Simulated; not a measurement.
BBrClH···H₂O

```csv
atom,x (Å),y (Å),z (Å)
B,0.1676,0.5294,-0.3861
O,0.0203,-0.2491,2.0900
H,-0.9561,-0.2527,2.1343
Cl,1.6117,-0.2969,-0.9034
H,-0.9363,0.0813,-0.5635
Br,0.2817,2.4602,0.1597
H,0.2328,0.7019,2.2738
```

Not at a stationary point (largest force 1.0 eV/Å).

These are results of RKS PBE/def2-SVP, not measurements.

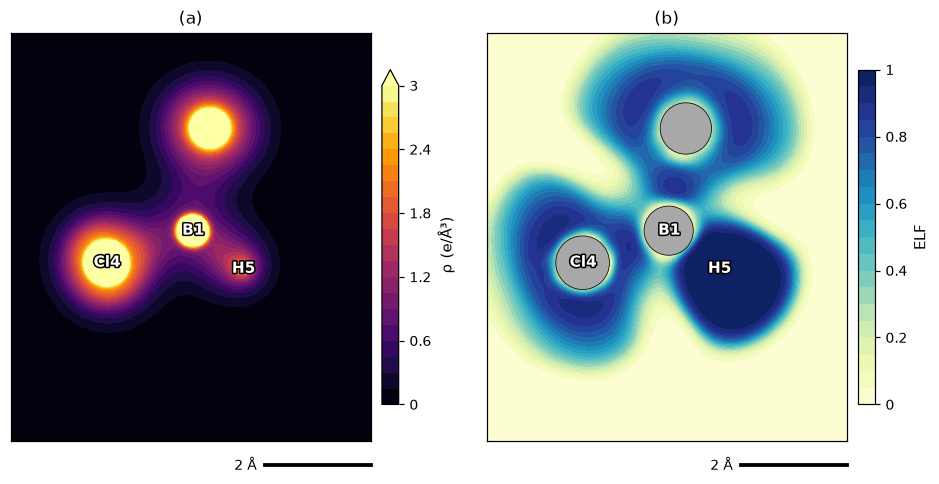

Figure 1. (a) electron density; (b) electron localisation function on the plane of atoms Cl4, B1 and H5. Grey discs cover the atomic cores in the ELF map.

Q: Read the bonding off the picture.

A:
- Atoms in the plane: B, Cl and H.
- B–Cl (1.74 Å): ρ is about 1.4 e/Å³ halfway; the ELF peaks at about 0.90 between the atoms (a shared but strongly polarised pair).
- B–H (1.20 Å): the density is about 1.2 e/Å³ at the midpoint; the ELF climbs to about 1 towards the hydrogen, as it does in any bond to H; an ordinary covalent bond to hydrogen.
- The ELF also peaks beside Cl4 and Br6, away from the bonds: lone-pair regions.

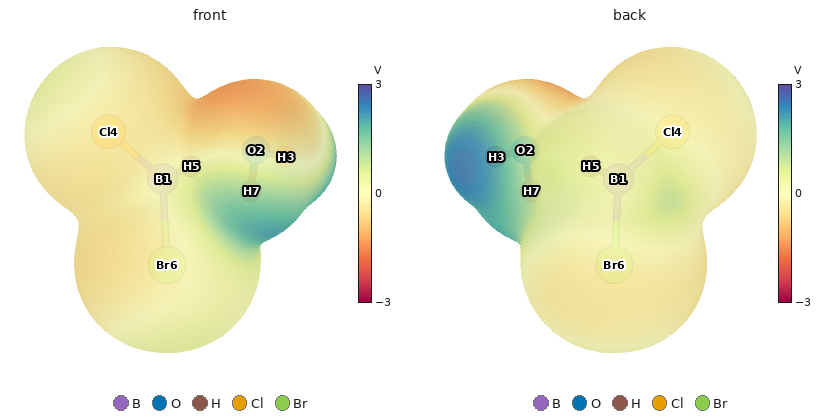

Figure 2. The electrostatic potential painted on the density surface at 0.002 e/bohr³, seen from the front and from behind; red is negative and blue positive.

Q: Where is the surface potential most negative and most positive?

A: The most negative region (about −1.3 V) lies over O2, the most positive (about +2.5 V) over H3. Cl4 shows a σ-hole: about +0.3 V at the tip opposite its bond, against about −0.3 V on its flanks. O2 is a likely acceptor of a hydrogen bond.

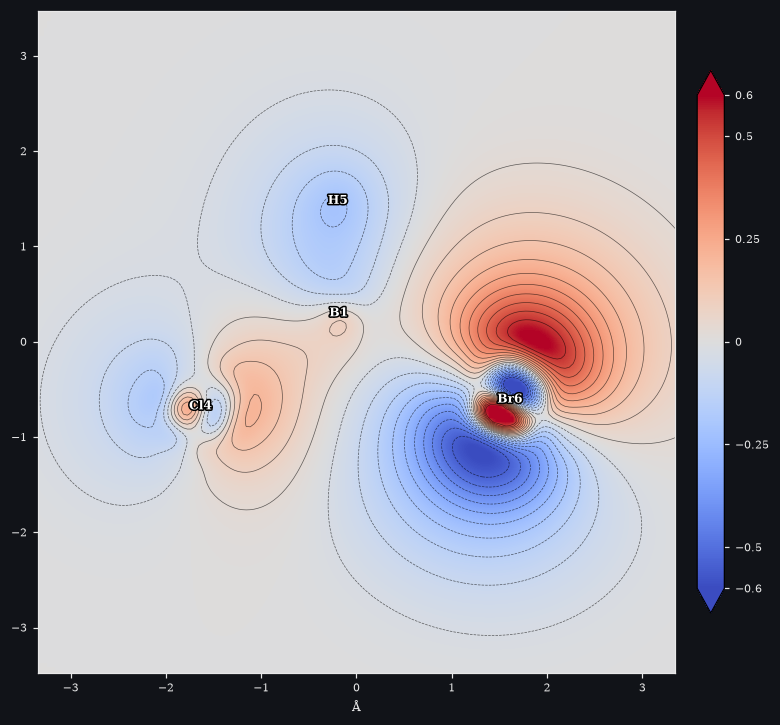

Figure 3. The HOMO on the plane of atoms Cl4, B1 and Br6 (values in Å⁻³ᐟ²; the overall sign is arbitrary).

Q: Where does this orbital lie, and at what energy?

A: Its weight (Hirshfeld) is mainly on Br6 (about 85 %); largely a lone pair of Br6. Its energy is −6.92 eV.

A run of the PBE/def2-SVP relaxation behind this (7 atoms in its input) took 16 s of wall time on 2 threads of Arm Neoverse V1, with a peak memory of 0.14 GiB. The command was `dft run input.yaml --threads 2 --pin off --max-ram 3072MiB --backend cpu --events-out ev --progress --plain --runs-dir out`. The host was shared, so the time is rough. The program was a development build.
